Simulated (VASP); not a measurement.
The VASP input:

INCAR:
```
ENCUT = 520.000000
SIGMA = 0.020000
EDIFF = 1.00e-07
GGA = PS
PREC = Accurate
IBRION = -1
ISIF = 2
ISMEAR = -1
NBANDS = 24
NELM = 120
NSW = 0
LASPH = .TRUE.
LCHARG = .TRUE.
LELF = .TRUE.
LWAVE = .FALSE.
LREAL = .FALSE.
```

KPOINTS:
```
KPOINTS created by Atomic Simulation Environment
0
Gamma
6 6 4
0 0 0
```

POSCAR:
```
Y  La N
 1.0000000000000000
     4.0153999999999996   -0.0207000000000000   -0.0410000000000000
    -2.0257000000000001    3.3900000000000001    0.0044000000000000
    -0.0561000000000000   -0.0254000000000000    5.7622999999999998
 Y   La  N
   1   1   2
Cartesian
 -0.0925223800000002  2.3128793299999999  0.0410810900000000
  1.9257320399999995  1.2065224800000001  2.4427466000000000
 -0.3208134700000001  2.1559471600000002  2.2301262499999996
  1.7942248899999997  1.1124931800000000  5.1911020499999996
```

Run as:
```bash
mpirun -np 1 vasp_std
```

System: LaYN₂, space group P1, 4 atoms in the cell, strained and displaced.

Computed with VASP: DFT, PBEsol, plane waves, PAW, 6×6×4 k mesh, 520 eV cutoff.

What will the density of states look like?

There is a gap; over the k points computed it is 1.47 eV (indirect; the smallest direct gap is 1.54 eV). The upper group of valence states starts about 3.2 eV under the valence-band top, with a gap beneath it; it holds about 12 electrons a cell. Within the window shown, the tallest peak of the filled states lies 1.1 eV under the valence-band top, at about 6 states per eV and cell.

The atoms aren't at rest in this cell (largest force 5.2 eV/Å), so the relaxed material can differ. The cell is at 5 GPa in this functional.

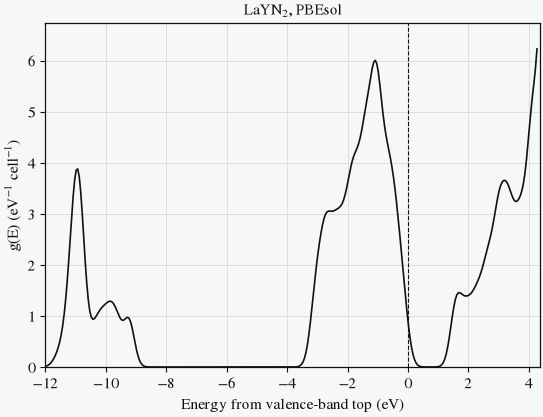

Density of states. Energies are counted from the top of the valence band. The curve is built from the levels of the k mesh with Gaussians 0.4 eV wide, which also blur the band edges.

The PBEsol single point behind this (4 atoms in its input) took 3.9 min of wall time on one MPI rank of Intel Xeon Platinum 8488C. The host was shared with other jobs.
